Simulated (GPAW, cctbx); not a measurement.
# Convergence of structure factors with the cutoff: CaTiO₃

CaTiO₃ (space group Pm3̄m, No. 221), with a = 3.889 Å. Three structure factors of the conventional cell, by PBE in GPAW, with cutoffs from 300 eV to 750 eV on a 5 × 5 × 5 mesh. The geometry is the one relaxed with PBE.

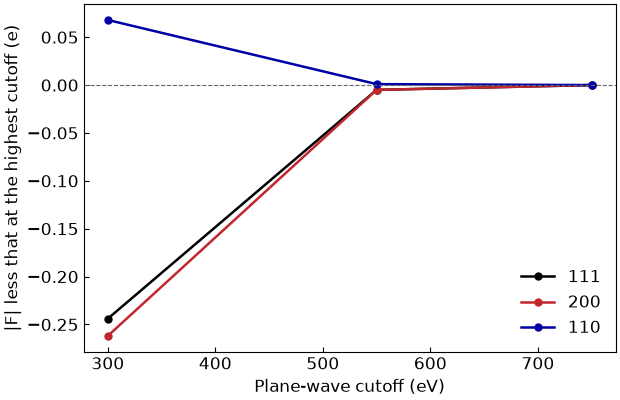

At 300 eV the worst of the three is off by 0.262 e from the last run. From 550 eV on, all three stay within 0.01 e of it. Bonding changes these structure factors by 0.97, 0.45 and 0.41 e.

Unless a measurement is named, the values are calculated.

Run times and hardware (CaTiO3), on shared hosts:

| program | run | level | atoms | k-mesh | cutoff | hardware | runs | wall time |
| --- | --- | --- | --- | --- | --- | --- | --- | --- |
| GPAW | SCF and density | PBE | 5 | 5×5×5 | 550 eV | 4 MPI ranks of Arm Neoverse V2 | 1 | 7.4 s |
| cctbx | structure factors | – | – | – | – | 1 thread of Arm Neoverse V2 | 2 | 0.24 to 0.25 s each |
| GPAW | SCF and density | PBE | 5 | 5×5×5 | 300 eV | 4 MPI ranks of Arm Neoverse V2 | 1 | 4.8 s |
| GPAW | SCF and density | PBE | 5 | 5×5×5 | 750 eV | 4 MPI ranks of Arm Neoverse V2 | 1 | 8.2 s |

Each time is that of one step. Some steps read the files of earlier runs, which need not all be listed here.
